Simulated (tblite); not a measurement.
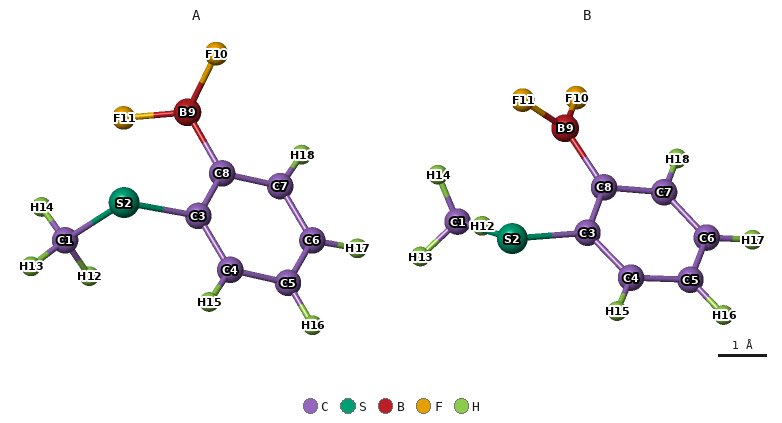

Two geometries of C₇H₇BF₂S, drawn at one scale. One is the start of a relaxation, the other its converged end. Style: ball-and-stick. Shown at a tilt.

Computed with GFN2-xTB geometry optimisation, gas phase (tblite 0.8.0). 

Which geometry has the lower energy?

Structure B is the relaxed one. The largest move after the best rigid fit is that of F10, 1.87 Å. Largest moves by element: F 1.87 Å, H 1.20 Å, S 0.77 Å, C 0.47 Å, B 0.45 Å. Among the contacts that change: B9–F10 1.457 → 1.324 Å, B9–F11 1.434 → 1.321 Å, C1–H12 1.125 → 1.085 Å, S2–C3 1.793 → 1.768 Å. Among the angles between lasting bonds that change: F10–B9–F11 124.2° → 112.9°, C8–B9–F11 117.8° → 125.8°, C8–B9–F10 115.9° → 121.1°. Among other motions, torsion angles change about C8–B9 by about 85°, S2–C3 by about 50°. Over 225 geometry steps the energy falls by 23.3 kcal/mol.

The GFN2-xTB geometry optimisation behind this (18 atoms in its input) needed 3.4 s on one thread of Arm Neoverse N1, with a peak memory of 0.18 GiB. The host was shared with other jobs.
